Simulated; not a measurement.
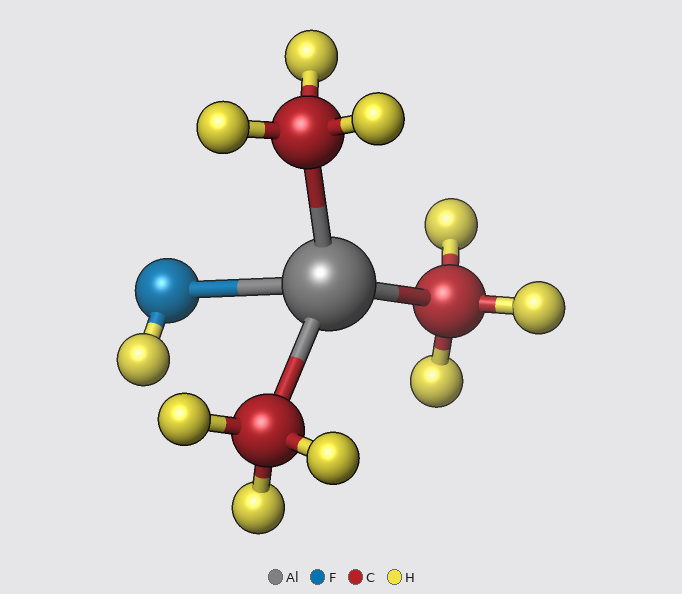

Computed geometry: PBE0-D4/def2-TZVP optimisation. Level of theory: RKS PBE-D4/def2-SVP.

What does the calculation give?

The species is C₃H₁₀AlF.
- dispersion correction: −24.6 kJ/mol

Time and hardware: the PBE-D4/def2-SVP run behind this (15 atoms in its input) needed 0.7 s (wall time) on 8 threads of Arm Neoverse V1. The host was shared, so the time is rough. The program was a development build.
